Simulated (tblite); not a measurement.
## Geometry relaxation of CH₅BCl₃Ga (part 1 of 2)

CH₅BCl₃Ga, computed with GFN2-xTB geometry optimisation, gas phase (tblite 0.8.0).

It belongs to a series of runs on one base structure; here: H on B replaced by Cl.

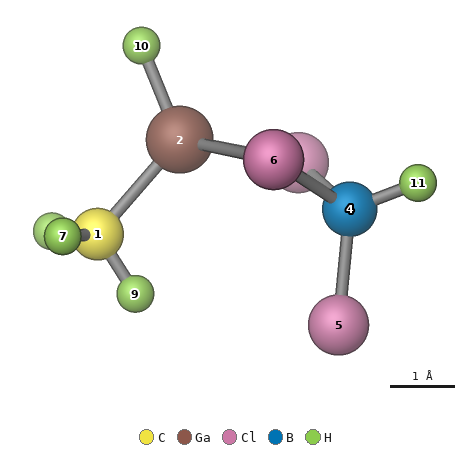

The starting structure (ball-and-stick view, seen on its broad side; atoms are numbered from 1 in the order of the input). Sticks mark near contacts.

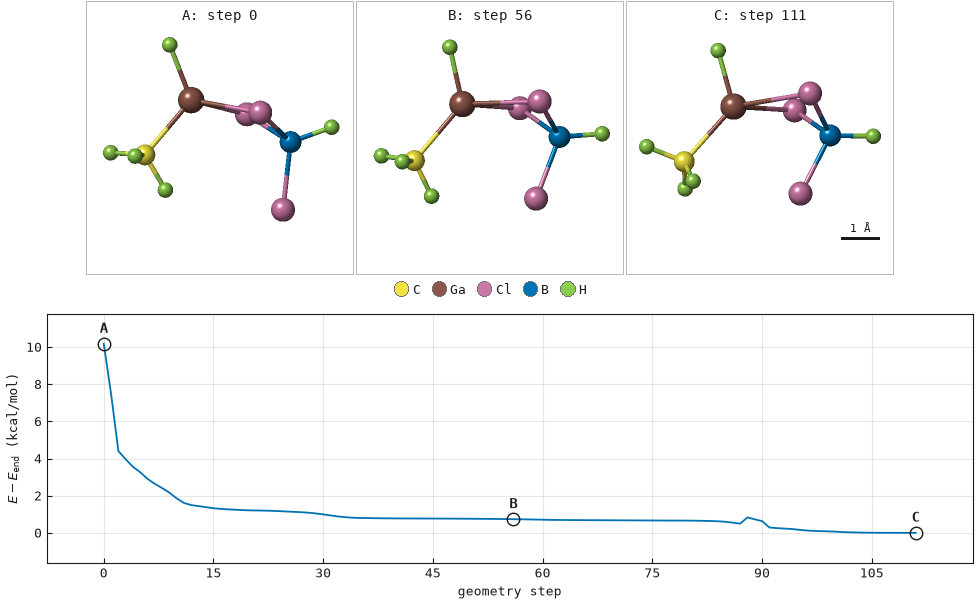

Frames of the relaxation (ball-and-stick view, seen at a tilt) above the curves, on which the letters mark them (steps are counted from 0).

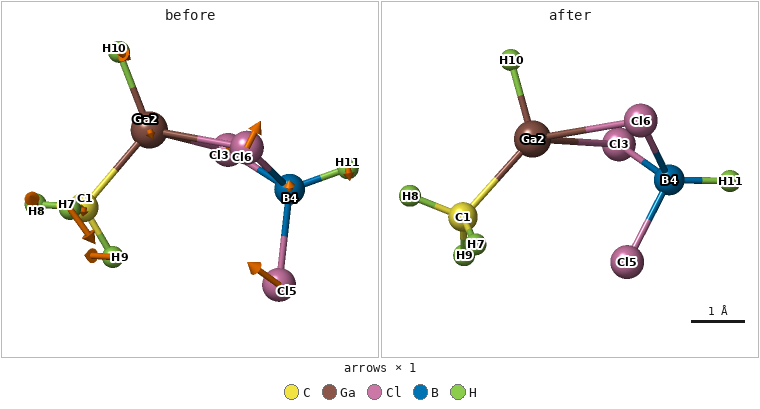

Before (left) and after (right) the relaxation, at one scale (ball-and-stick view, seen at a tilt). The orange arrows give the displacements, at true length. The largest move after the best rigid fit is that of Cl5, 0.88 Å. Largest moves by element: Cl 0.88 Å, H 0.86 Å, B 0.21 Å, C 0.19 Å, Ga 0.18 Å. Among the contacts that change: Ga2–Cl3 2.186 → 2.375 Å, Ga2–Cl6 2.211 → 2.382 Å, C1–Ga2 1.978 → 2.026 Å, Cl3–B4 1.837 → 1.873 Å. Among the angles that change: C1–Ga2–Cl6 108.2° → 126.4°, Cl3–Ga2–H10 117.2° → 99.1°, Cl6–Ga2–H10 114.4° → 97.6°. Over 111 geometry steps the energy falls by 10.2 kcal/mol. The largest force component goes from 1.3 to 0.008 eV/Å. (Atoms are counted from 1 in the order of the input.)

The input and output of the run follow.

Input
```
{"job": {"kind": "relax", "xc": "GFN2-xTB", "basis": "xTB"}, "charge": 0, "multiplicity": 1}
C     -1.808500    -0.434800    -0.495000
Ga    -0.594600     0.694200     0.583300
Cl     1.136200     1.541700    -0.449200
B      2.164700     0.047700    -0.158100
Cl     2.062300    -1.072900    -1.610000
Cl     1.098900    -0.558200     1.254600
H     -2.224600    -1.279100     0.100200
H     -2.633600     0.147100    -0.936900
H     -1.180400    -0.915900    -1.281900
H     -1.262600     1.580200     1.741000
H      3.247800     0.252600     0.266000
```

The first line tells a small driver script what to run in tblite; the rest is the geometry in Å.

Run as:
```bash
OMP_NUM_THREADS=1 python <driver script> task.json out
```

Log
```
step      E/eV     max force
  0    -568.93216    1.752
  1    -569.04903    1.241
  2    -569.18255    0.443
  3    -569.20182    0.435
  4    -569.21947    0.371
  5    -569.23226    0.318
  6    -569.24766    0.331
  7    -569.25925    0.385
  8    -569.26914    0.404
  9    -569.27995    0.425
 10    -569.29337    0.360
 11    -569.30395    0.202
 12    -569.30881    0.142
 13    -569.31116    0.149
 14    -569.31368    0.162
 15    -569.31601    0.124
 16    -569.31760    0.095
 17    -569.31862    0.097
 18    -569.31951    0.128
 19    -569.32040    0.105
 20    -569.32099    0.063
 21    -569.32130    0.058
 22    -569.32158    0.066
 23    -569.32206    0.100
 24    -569.32279    0.107
 25    -569.32366    0.079
 26    -569.32446    0.087
 27    -569.32527    0.102
 28    -569.32641    0.124
 29    -569.32816    0.159
 30    -569.33041    0.161
 31    -569.33284    0.174
 32    -569.33514    0.136
 33    -569.33689    0.111
 34    -569.33811    0.100
 35    -569.33874    0.056
 36    -569.33903    0.044
 37    -569.33926    0.042
 38    -569.33950    0.039
 39    -569.33968    0.034
 40    -569.33978    0.031
 41    -569.33985    0.028
 42    -569.33990    0.022
 43    -569.33997    0.030
 44    -569.34003    0.033
 45    -569.34009    0.023
 46    -569.34016    0.027
 47    -569.34023    0.028
 48    -569.34032    0.034
 49    -569.34043    0.036
 50    -569.34056    0.035
 51    -569.34068    0.028
 52    -569.34079    0.032
 53    -569.34091    0.049
 54    -569.34110    0.057
 55    -569.34135    0.054
 56    -569.34162    0.040
 57    -569.34185    0.041
 58    -569.34207    0.055
 59    -569.34239    0.062
 60    -569.34278    0.056
 61    -569.34314    0.038
 62    -569.34337    0.038
 63    -569.34350    0.039
 64    -569.34363    0.032
 65    -569.34373    0.035
 66    -569.34384    0.022
 67    -569.34391    0.017
 68    -569.34396    0.022
 69    -569.34405    0.027
 70    -569.34417    0.024
 71    -569.34428    0.021
 72    -569.34436    0.023
 73    -569.34442    0.024
 74    -569.34450    0.027
 75    -569.34460    0.022
 76    -569.34469    0.021
 77    -569.34474    0.019
 78    -569.34478    0.020
 79    -569.34483    0.023
 80    -569.34495    0.028
 81    -569.34515    0.037
 82    -569.34544    0.045
 83    -569.34582    0.058
 84    -569.34644    0.072
 85    -569.34763    0.103
 86    -569.34964    0.194
 87    -569.35206    0.214
 88    -569.33743    0.771
 89    -569.34192    0.661
 90    -569.34602    0.607
 91    -569.36091    0.107
 92    -569.36240    0.119
 93    -569.36346    0.134
 94    -569.36440    0.156
 95    -569.36622    0.146
 96    -569.36789    0.097
 97    -569.36890    0.078
 98    -569.36943    0.064
 99    -569.36993    0.066
100    -569.37062    0.084
101    -569.37161    0.112
102    -569.37212    0.064
103    -569.37264    0.090
104    -569.37295    0.063
105    -569.37316    0.042
106    -569.37329    0.045
107    -569.37335    0.013
108    -569.37338    0.010
109    -569.37340    0.011
110    -569.37341    0.012
111    -569.37342    0.009
```

Trajectory as extended XYZ (Å, eV, eV/Å), 20 of the 112 frames kept, from step=0 to step=111
```
11
Properties=species:S:1:pos:R:3:forces:R:3 step=0 energy=-568.93216
C    -1.8085   -0.4348   -0.4950   -0.0090  -0.7030  -0.3470
Ga   -0.5946    0.6942    0.5833   -1.1450   0.1830   0.6740
Cl    1.1362    1.5417   -0.4492    0.6360   1.2530  -1.0460
B     2.1647    0.0477   -0.1581   -0.0900  -0.3170   0.1580
Cl    2.0623   -1.0729   -1.6100   -0.0290   0.3490   0.5260
Cl    1.0989   -0.5582    1.2546    0.5020  -1.2310   0.7440
H    -2.2246   -1.2791    0.1002    0.0260   0.5370  -0.3080
H    -2.6336    0.1471   -0.9369    0.2090  -0.4700  -0.0440
H    -1.1804   -0.9159   -1.2819   -0.5510   0.2810   0.0920
H    -1.2626    1.5802    1.7410    0.5030   0.0320  -0.1330
H     3.2478    0.2526    0.2660   -0.0530   0.0870  -0.3150
11
Properties=species:S:1:pos:R:3:forces:R:3 step=6 energy=-569.24766
C    -1.8123   -0.4632   -0.5216   -0.1260  -0.1690  -0.1690
Ga   -0.6365    0.6816    0.6253    0.0520   0.0170   0.0040
Cl    1.1786    1.6408   -0.5197   -0.1190  -0.1680   0.2500
B     2.1443    0.0402   -0.1193    0.0030   0.1150   0.0200
Cl    2.0380   -1.0344   -1.5304   -0.1400  -0.0890  -0.0280
Cl    1.1366   -0.6721    1.3147   -0.0370   0.1600  -0.0520
H    -2.2523   -1.2688    0.0840    0.0880   0.0800  -0.1640
H    -2.6412    0.0877   -0.9760    0.0390  -0.0470  -0.0050
H    -1.2220   -0.9172   -1.3317   -0.1130   0.0170   0.1420
H    -1.1705    1.6319    1.7703    0.3240  -0.0140  -0.0650
H     3.2428    0.2762    0.2183    0.0290   0.0970   0.0660
11
Properties=species:S:1:pos:R:3:forces:R:3 step=12 energy=-569.30881
C    -1.8361   -0.4779   -0.5578   -0.0490  -0.0420  -0.0010
Ga   -0.6502    0.6500    0.6184    0.0470  -0.0790  -0.0800
Cl    1.1515    1.6321   -0.4502    0.0150   0.0990  -0.0800
B     2.1366    0.0758   -0.0929   -0.0280  -0.0600   0.0080
Cl    1.9596   -1.0405   -1.4875   -0.0140   0.0680   0.0120
Cl    1.1446   -0.6594    1.3355    0.0070   0.0580   0.0920
H    -2.2626   -1.2860    0.0383   -0.0680  -0.0870   0.0620
H    -2.6645    0.0569   -1.0216   -0.0320   0.0950   0.0050
H    -1.2497   -0.9413   -1.3549    0.1360   0.0370  -0.0180
H    -0.9670    1.6619    1.7686    0.0370  -0.0390  -0.0010
H     3.2430    0.3310    0.2181   -0.0510  -0.0500   0.0020
11
Properties=species:S:1:pos:R:3:forces:R:3 step=18 energy=-569.31951
C    -1.8497   -0.4936   -0.5632    0.0710   0.0780   0.0730
Ga   -0.6418    0.6311    0.6004   -0.0270   0.0110   0.0150
Cl    1.1515    1.6488   -0.4579    0.0240   0.0050  -0.0390
B     2.1248    0.0774   -0.0843    0.0010   0.0310   0.0010
Cl    1.9356   -1.0274   -1.4804   -0.0510   0.0070   0.0270
Cl    1.1494   -0.6355    1.3625    0.0240   0.0010   0.0180
H    -2.2796   -1.3043    0.0297   -0.0310  -0.0300  -0.0410
H    -2.6658    0.0671   -1.0227    0.0160  -0.0210  -0.0050
H    -1.2318   -0.9321   -1.3522   -0.0190  -0.0280  -0.0370
H    -0.9192    1.6467    1.7605   -0.0140  -0.0340  -0.0080
H     3.2321    0.3246    0.2216    0.0060  -0.0190  -0.0050
11
Properties=species:S:1:pos:R:3:forces:R:3 step=23 energy=-569.32206
C    -1.8432   -0.4930   -0.5586   -0.0310  -0.0660  -0.0680
Ga   -0.6372    0.6283    0.6006    0.0250  -0.0090   0.0020
Cl    1.1558    1.6552   -0.4690   -0.0120  -0.0100   0.0340
B     2.1221    0.0845   -0.0818   -0.0030   0.0010   0.0050
Cl    1.9109   -1.0233   -1.4699   -0.0400  -0.0340  -0.0050
Cl    1.1566   -0.6256    1.3753    0.0090   0.0330   0.0030
H    -2.2883   -1.3121    0.0152    0.0360   0.0360  -0.0100
H    -2.6583    0.0674   -1.0222    0.0320   0.0190   0.0150
H    -1.2332   -0.9333   -1.3561   -0.0110   0.0110   0.0240
H    -0.9125    1.6360    1.7605   -0.0280   0.0060   0.0190
H     3.2325    0.3186    0.2198    0.0230   0.0110  -0.0170
11
Properties=species:S:1:pos:R:3:forces:R:3 step=29 energy=-569.32816
C    -1.8269   -0.5075   -0.5783    0.0660   0.1190   0.0830
Ga   -0.6235    0.6063    0.6020   -0.0230   0.0110   0.0250
Cl    1.1607    1.6672   -0.4623    0.0040   0.0210   0.0390
B     2.1192    0.0967   -0.0760    0.0070  -0.0530  -0.0340
Cl    1.7999   -1.0437   -1.4332    0.0380   0.0530   0.0840
Cl    1.1976   -0.5662    1.4216    0.0350  -0.0220   0.0620
H    -2.2879   -1.3208   -0.0178   -0.0420  -0.0400   0.0480
H    -2.6200    0.0972   -1.0187   -0.0560  -0.0130  -0.0560
H    -1.2288   -0.9444   -1.3791    0.0490  -0.0150  -0.0810
H    -0.9333    1.6069    1.7740   -0.0100  -0.0400  -0.0660
H     3.2485    0.3111    0.1818   -0.0680  -0.0210  -0.1010
11
Properties=species:S:1:pos:R:3:forces:R:3 step=35 energy=-569.33874
C    -1.7939   -0.5121   -0.6033   -0.0280   0.0070  -0.0100
Ga   -0.5968    0.5699    0.6107    0.0020  -0.0430  -0.0310
Cl    1.1668    1.6935   -0.4245   -0.0080   0.0150   0.0010
B     2.1037    0.1013   -0.0678    0.0050   0.0260   0.0250
Cl    1.6434   -1.0631   -1.3457   -0.0180  -0.0140   0.0000
Cl    1.2787   -0.4830    1.5203    0.0170  -0.0070  -0.0240
H    -2.2884   -1.3220   -0.0601    0.0260   0.0240  -0.0110
H    -2.5710    0.1255   -1.0320   -0.0190  -0.0160  -0.0030
H    -1.2171   -0.9496   -1.4235   -0.0020   0.0200   0.0520
H    -0.9730    1.5513    1.7708   -0.0150   0.0010  -0.0090
H     3.2529    0.2911    0.0691    0.0400  -0.0140   0.0090
```

Run time: the GFN2-xTB geometry optimisation behind this (11 atoms in its input) took 1.4 s (wall time) on one thread of Arm Neoverse N1, with a peak memory of 0.18 GiB. The host was shared with other jobs.
